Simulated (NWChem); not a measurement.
OF₂ (charge +1): single-point calculation

- system: OF₂, charge +1, multiplicity 2
- method: MP2/cc-pVTZ, UHF (NWChem 7.3.0)

A bond length was changed on purpose from its optimised value. The run did not end well.

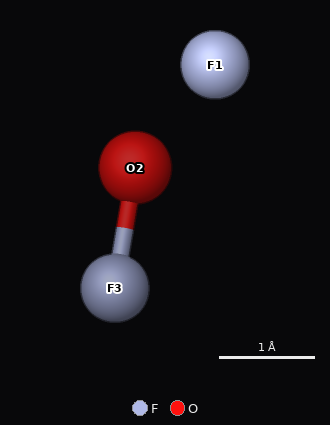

*The structure (ball-and-stick view, seen at an oblique angle; atoms are numbered from 1 in the order of the input). Sticks are drawn by distance; a stretched bond gets none, so the picture shows separate pieces.*

Bond lengths as drawn: F–O 1.30 Å.

**Input file**
```
start struct
title "F2O"
memory stack 880 mb heap 220 mb global 1100 mb
charge 1
geometry noautosym nocenter noautoz
 load struct.xyz
end
basis spherical bse
 * library cc-pVTZ
end
scf
 doublet
 uhf
 thresh 1e-08
 maxiter 80
 noprint "final vectors analysis"
end
mp2
 freeze core 3
 tight
end
task mp2 energy
```

**File struct.xyz**
```
3
F2O
F      2.023662    -1.286065     0.974693
O      0.000640     0.505210     0.055670
F     -0.920840    -0.196190    -0.529090
```

Hardware: 1 thread of Intel Xeon @ 2.50GHz (Skylake/Cascade Lake), 12 GiB of memory available, shared host.

Command:
```bash
nwchem struct.nw > struct.out
```

**Output**
```
Northwest Computational Chemistry Package (NWChem) 7.3.0
             --------------------------------------------------------

           Job information
           ---------------

    nwchem branch   = 7.3.0
    use scalapack   = T
    input           = struct.nw
    prefix          = struct.
    data base       = ./struct.db
    status          = startup
    nproc           =        1

           Memory information
           ------------------

    heap     =     28835840 doubles =      220.0 Mbytes
    stack    =    115343357 doubles =      880.0 Mbytes
    global   =    144179200 doubles =     1100.0 Mbytes (distinct from heap & stack)
    total    =    288358397 doubles =     2200.0 Mbytes
    verify   = yes
    hardfail = no

           Directory information
           ---------------------

  0 permanent = .
  0 scratch   = .

                                NWChem Input Module
                                -------------------

                                        F2O
                                        ---

 Scaling coordinates for geometry "geometry" by  1.889725989
 (inverse scale =  0.529177249)

                             Geometry "geometry" -> ""
                             -------------------------

 Output coordinates in angstroms (scale by  1.889725989 to convert to a.u.)

  No.       Tag          Charge          X              Y              Z
 ---- ---------------- ---------- -------------- -------------- --------------
    1 F                    9.0000     2.02366200    -1.28606500     0.97469300
    2 O                    8.0000     0.00064000     0.50521000     0.05567000
    3 F                    9.0000    -0.92084000    -0.19619000    -0.52909000

      Atomic Mass
      -----------

      F                 18.998400
      O                 15.994910

 Effective nuclear repulsion energy (a.u.)      55.0309147564

            Nuclear Dipole moment (a.u.)
            ----------------------------
        X                 Y               Z
 ---------------- ---------------- ----------------
    18.7659579447   -17.5718344233     8.4202164935

            XYZ format geometry
            -------------------
     3
 geometry
 F                     2.02366200    -1.28606500     0.97469300
 O                     0.00064000     0.50521000     0.05567000
 F                    -0.92084000    -0.19619000    -0.52909000

 ==============================================================================
                                internuclear distances
 ------------------------------------------------------------------------------
       center one      |      center two      | atomic units |  angstroms
 ------------------------------------------------------------------------------
    3 F                |   2 O                |     2.45157  |     1.29732
 ------------------------------------------------------------------------------
                         number of included internuclear distances:          1
 ==============================================================================

 Summary of "ao basis" -> "" (spherical)
 ------------------------------------------------------------------------------
       Tag                 Description            Shells   Functions and Types
 ---------------- ------------------------------  ------  ---------------------
 *                          cc-pVTZ                   on all atoms

                      Basis "ao basis" -> "ao basis" (spherical)
                      -----
  [basis functions not shown]

 Summary of "ao basis" -> "ao basis" (spherical)
 ------------------------------------------------------------------------------
       Tag                 Description            Shells   Functions and Types
 ---------------- ------------------------------  ------  ---------------------
 F                          cc-pVTZ                 10       30   4s3p2d1f
 O                          cc-pVTZ                 10       30   4s3p2d1f

                                 NWChem SCF Module
                                 -----------------

                                        F2O

  ao basis        = "ao basis"
  functions       =    90
  atoms           =     3
  alpha electrons =    13
  beta  electrons =    12
  charge          =   1.00
  wavefunction    = UHF
  input vectors   = atomic
  output vectors  = ./struct.movecs
  use symmetry    = F
  symmetry adapt  = F

 Summary of "ao basis" -> "ao basis" (spherical)
 ------------------------------------------------------------------------------
       Tag                 Description            Shells   Functions and Types
 ---------------- ------------------------------  ------  ---------------------
 F                          cc-pVTZ                 10       30   4s3p2d1f
 O                          cc-pVTZ                 10       30   4s3p2d1f

 Forming initial guess at       0.1s

      Superposition of Atomic Density Guess
      -------------------------------------

 Sum of atomic energies:        -273.60451154

 Renormalizing density from      26.00 to     25

      Non-variational initial energy
      ------------------------------

 Total energy =    -266.555857
 1-e energy   =    -472.723306
 2-e energy   =     151.136534
 HOMO         =      -0.745019
 LUMO         =      -0.744145

 Starting SCF solution at       0.3s

 ----------------------------------------------
         Quadratically convergent UHF

 Convergence threshold     :          1.000E-08
 Maximum no. of iterations :           80
 Integral*density screening:          1.000E-10
 ----------------------------------------------

              iter       energy          gnorm     gmax       time
             ----- ------------------- --------- --------- --------
                 1     -271.9372398438  2.44D+00  4.40D-01      1.0
  Setting level-shift to   3.86 to force positive preconditioner
                 2     -272.3934280747  8.15D-01  1.96D-01      2.5
  Setting level-shift to   2.80 to force positive preconditioner
                 3     -272.4501663107  5.86D-01  2.38D-01      4.0
  Setting level-shift to   2.66 to force positive preconditioner
                 4     -272.5229845872  1.12D+00  3.41D-01      7.4
  Setting level-shift to   2.15 to force positive preconditioner
                 5     -272.6718189602  1.21D+00  5.46D-01      8.9
                 6     -272.9526604069  8.90D-01  2.26D-01     11.0
                 7     -273.0022698781  3.85D-01  9.09D-02     12.4
                 8     -273.0284064539  7.18D-02  1.54D-02     14.8
                 9     -273.0289833427  4.29D-03  2.07D-03     17.2
  ga_iter_lsolve: convergence stagnant ... aborting solve

 Disabled NR: increased maxiter to  90

                10     -273.0289968939  4.41D-03  1.07D-03     22.3
                11     -273.0290006553  3.40D-03  1.02D-03     23.7
                12     -273.0290028058  2.25D-03  9.36D-04     25.1
                13     -273.0290038269  1.53D-03  5.40D-04     25.8
                14     -273.0290054965  2.56D-03  7.09D-04     27.2
                15     -273.0290105954  5.52D-03  1.88D-03     28.6
                16     -273.0393577671  2.68D-01  5.37D-02     37.3
                17     -273.0393596134  2.71D-01  5.41D-02     49.9
                18     -273.0543503535  2.48D-01  9.77D-02     51.3
                19     -273.0636231980  1.65D-01  5.40D-02     52.0
                20     -273.0763092664  2.30D-01  5.08D-02     53.4
                21     -273.0840448563  1.43D-01  3.06D-02     54.8
                22     -273.0872074481  9.29D-02  2.08D-02     56.2
                23     -273.0889704869  1.03D-01  3.44D-02     57.6
                24     -273.0912168947  9.54D-02  2.52D-02     59.1
                25     -273.0939792504  1.25D-01  2.56D-02     60.5
                26     -273.0992008570  1.65D-01  4.96D-02     63.3
                27     -273.1029628143  1.64D-01  5.55D-02     64.8
                28     -273.1125950556  1.97D-01  3.78D-02     66.2
                29     -273.1150655746  9.77D-02  2.97D-02     66.9
                30     -273.1164860057  7.42D-02  2.62D-02     68.3
                31     -273.1173852076  4.58D-02  9.68D-03     69.7
                32     -273.1176705341  1.80D-02  5.18D-03     71.1
                33     -273.1177258972  1.33D-02  4.69D-03     72.6
                34     -273.1177757551  1.84D-02  4.37D-03     74.0
                35     -273.1179058821  2.73D-02  5.25D-03     75.4
                36     -273.1181146381  2.93D-02  9.24D-03     76.8
                37     -273.1186059464  5.55D-02  1.21D-02     78.2
                38     -273.1189691035  4.74D-02  9.48D-03     79.6
                39     -273.1192237113  2.73D-02  5.62D-03     81.0
                40     -273.1193001206  1.07D-02  2.61D-03     82.4
                41     -273.1193197738  7.69D-03  1.98D-03     83.8
                42     -273.1193270210  4.81D-03  1.55D-03     85.2
                43     -273.1193304528  3.02D-03  7.53D-04     86.6
                44     -273.1193315485  1.72D-03  4.61D-04     88.0
                45     -273.1193320054  1.48D-03  3.60D-04     89.4
                46     -273.1193323127  1.27D-03  2.83D-04     90.9
                47     -273.1193325192  7.30D-04  1.99D-04     92.3
                48     -273.1193325904  4.04D-04  1.07D-04     93.7
                49     -273.1193326241  4.60D-04  1.25D-04     95.1
                50     -273.1193326924  6.83D-04  1.55D-04     96.5
                51     -273.1193328813  9.95D-04  3.06D-04     97.9
                52     -273.1193332559  1.76D-03  4.45D-04     99.3
                53     -273.1193344863  3.39D-03  7.06D-04    100.7
                54     -273.1193377787  4.33D-03  7.40D-04    102.1
                55     -273.1193424019  5.59D-03  1.02D-03    103.5
                56     -273.1193465014  4.32D-03  7.58D-04    104.9
                57     -273.1193490602  2.59D-03  5.87D-04    106.3
                58     -273.1193502855  1.99D-03  4.93D-04    107.7
                59     -273.1193511266  1.75D-03  4.23D-04    109.1
                60     -273.1193518016  2.09D-03  4.28D-04    110.5
                61     -273.1193531851  3.70D-03  6.35D-04    111.9
                62     -273.1193571290  4.39D-03  1.33D-03    113.3
                63     -273.1193635394  7.04D-03  1.17D-03    114.7
                64     -273.1193694608  8.66D-03  1.91D-03    116.2
                65     -273.1193797934  7.20D-03  1.27D-03    117.6
                66     -273.1193859403  3.54D-03  7.60D-04    119.0
                67     -273.1193871883  2.46D-03  4.37D-04    119.7
                68     -273.1193879777  1.84D-03  2.86D-04    121.2
                69     -273.1193883028  1.23D-03  2.51D-04    122.7
                70     -273.1193884584  8.49D-04  1.54D-04    123.4
                71     -273.1193885865  6.97D-04  1.31D-04    124.8
                72     -273.1193887233  1.01D-03  1.69D-04    126.3
                73     -273.1193888782  9.92D-04  2.37D-04    127.7
                74     -273.1193890638  9.61D-04  2.17D-04    129.1
                75     -273.1193893233  1.27D-03  2.37D-04    130.5
                76     -273.1193896466  1.39D-03  3.05D-04    131.9
                77     -273.1193899407  1.21D-03  1.89D-04    133.4
                78     -273.1193900991  6.60D-04  1.30D-04    134.8
                79     -273.1193901693  5.63D-04  9.58D-05    136.2
                80     -273.1193902164  4.85D-04  9.02D-05    137.6
                81     -273.1193902431  3.22D-04  5.10D-05    138.3
                82     -273.1193902547  1.67D-04  3.31D-05    139.7
                83     -273.1193902606  2.07D-04  4.05D-05    141.1
                84     -273.1193902723  3.34D-04  7.57D-05    142.5
                85     -273.1193903117  4.94D-04  7.50D-05    144.0
                86     -273.1193904165  8.93D-04  2.21D-04    145.4
                87     -273.1193906380  1.31D-03  2.55D-04    146.8
                88     -273.1193910826  1.97D-03  3.28D-04    148.2
                89     -273.1193918535  2.39D-03  5.07D-04    149.6
                90     -273.1193933949  3.64D-03  9.62D-04    151.1

      Calculation failed to converge
      ------------------------------

       Final UHF  results
       ------------------

         Total SCF energy =   -273.119393394882
      One electron energy =   -481.397001501765
      Two electron energy =    153.246693350501
 Nuclear repulsion energy =     55.030914756382

                       Sz =      0.5000
                 Sz(Sz+1) =      0.7500
                      S^2 =      1.7657

        Time for solution =    150.7s

          Final alpha eigenvalues
          -----------------------

              1
    1  -26.8673
    2  -26.5856
    3  -21.3330
    4   -2.1981
    5   -1.8501
    6   -1.7183
    7   -1.3118
    8   -1.2084
    9   -1.1328
   10   -1.0941
   11   -1.0197
   12   -0.9098
   13   -0.9067
   14   -0.3928
   15   -0.1738
   16    0.3182
   17    0.3379
   18    0.4228
   19    0.4907
   20    0.5917
   21    0.6118
   22    0.6416
   23    0.6948

          Final beta eigenvalues
          ----------------------

              1
    1  -26.8674
    2  -26.5373
    3  -21.3329
    4   -2.1982
    5   -1.7186
    6   -1.6544
    7   -1.3118
    8   -1.2083
    9   -1.1334
   10   -1.0941
   11   -0.8560
   12   -0.8556
   13   -0.3917
   14   -0.1741
   15   -0.1081
   16    0.3306
   17    0.3403
   18    0.4050
   19    0.4956
   20    0.5934
   21    0.6192
   22    0.6376
   23    0.7517

 center of mass
 --------------
 x =   0.73367942 y =  -0.70279497 z =   0.32746912

 moments of inertia (a.u.)
 ------------------
         180.568290573672         136.454691293636        -153.904309922514
         136.454691293636         384.136310565938          63.969623448665
        -153.904309922514          63.969623448665         409.037848902834

  Mulliken analysis of the total density
  --------------------------------------

    Atom       Charge   Shell Charges
 -----------   ------   -------------------------------------------------------
    1 F    9     8.99   1.95  0.28  1.11  0.66  1.50  2.29  1.21  0.00  0.00  0.00
    2 O    8     7.23   1.95  0.29  1.19  0.51  1.07  1.73  0.44  0.01  0.05  0.00
    3 F    9     8.77   1.95  0.28  1.13  0.59  1.46  2.36  0.96  0.00  0.03  0.00

  Mulliken analysis of the alpha density
  --------------------------------------

    Atom       Charge   Shell Charges
 -----------   ------   -------------------------------------------------------
    1 F    9     5.00   0.97  0.14  0.57  0.31  0.92  1.40  0.68  0.00  0.00  0.00
    2 O    8     3.61   0.98  0.14  0.59  0.25  0.53  0.86  0.22  0.00  0.03  0.00
    3 F    9     4.39   0.98  0.14  0.57  0.30  0.73  1.18  0.48  0.00  0.01  0.00

   Mulliken analysis of the beta density
   -------------------------------------

    Atom       Charge   Shell Charges
 -----------   ------   -------------------------------------------------------
    1 F    9     3.99   0.98  0.13  0.54  0.35  0.58  0.89  0.52  0.00  0.00  0.00
    2 O    8     3.62   0.98  0.14  0.59  0.25  0.53  0.87  0.22  0.00  0.03  0.00
    3 F    9     4.39   0.98  0.14  0.57  0.30  0.73  1.18  0.48  0.00  0.01  0.00

   Mulliken analysis of the spin density
   -------------------------------------

    Atom       Charge   Shell Charges
 -----------   ------   -------------------------------------------------------
    1 F    9     1.00  -0.00  0.01  0.03 -0.03  0.34  0.50  0.16 -0.00 -0.00  0.00
    2 O    8    -0.00   0.00  0.00  0.00 -0.00  0.00 -0.00 -0.00 -0.00 -0.00 -0.00
    3 F    9    -0.00  -0.00 -0.00 -0.00 -0.00 -0.00 -0.00  0.00 -0.00  0.00  0.00

       Multipole analysis of the density wrt the origin
       ------------------------------------------------

     L   x y z        total         alpha         beta         nuclear
     -   - - -        -----         -----         ----         -------
     0   0 0 0      1.000000    -13.000000    -12.000000     26.000000

     1   1 0 0     -0.407475    -11.504045     -7.669388     18.765958
     1   0 1 0      0.547274     10.279551      7.839558    -17.571834
     1   0 0 1     -0.164498     -5.215245     -3.369470      8.420216

     2   2 0 0     -8.105826    -91.025576    -75.951155    158.870906
     2   1 1 0      0.188245     43.727520     34.290375    -77.829650
     2   1 0 1      0.797966    -42.831475    -35.423898     79.053339
     2   0 2 0     -8.140659    -38.355904    -31.471250     61.686495
     2   0 1 1      0.305201     20.308172     16.144939    -36.147910
     2   0 0 2     -8.953728    -25.898745    -22.674004     39.619020

 ------------------------------------------------------------------------
 mp2 energy failed                                                                                  0
 ------------------------------------------------------------------------
 ------------------------------------------------------------------------
  current input line :
    22: task mp2 energy
 ------------------------------------------------------------------------
 ------------------------------------------------------------------------
 This type of error is most commonly associated with calculations not reaching convergence criteria
 ------------------------------------------------------------------------

0:mp2 energy failed:Received an Error in Communication
  Errorcode: -1
```

**Outcome**

| quantity | value |
| --- | --- |
| outcome | not converged |
| basis functions | 90 |
| wall time | 2.5 min |
| peak memory | 0.1 GiB |

The run did not converge. Its last values are not results. Notes on the run: mp2 energy failed.
